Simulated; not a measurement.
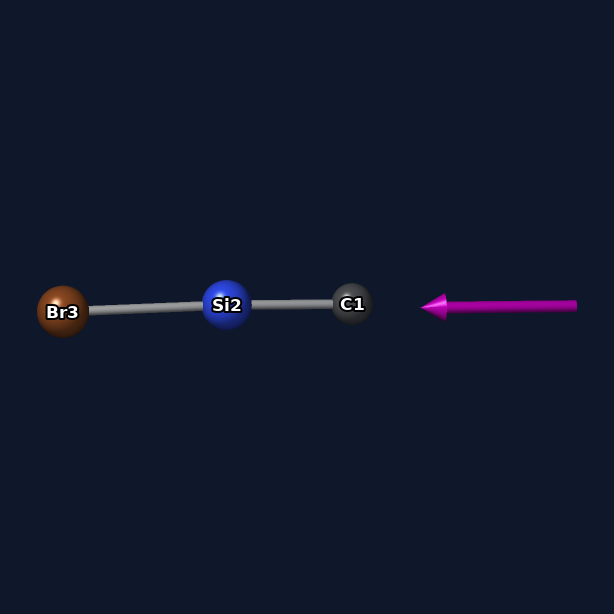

The arrow beside the molecule shows the direction of the dipole moment, from the negative to the positive end (its length means nothing). State: neutral, doublet. Geometry: atoms displaced at random (about 0.03 Å) from a stationary point of GFN2-xTB. Level of theory: UKS PBE0-D4/def2-TZVPP.

Q: Estimate the dipole moment.

A: 3.05 D; it points from the side of C1 to the side of Br3 (the outermost atoms at the two ends).

Time and hardware: the PBE0-D4/def2-TZVPP run behind this (3 atoms in its input) took 13 s on 4 threads (processor not recorded). The program was a development build.
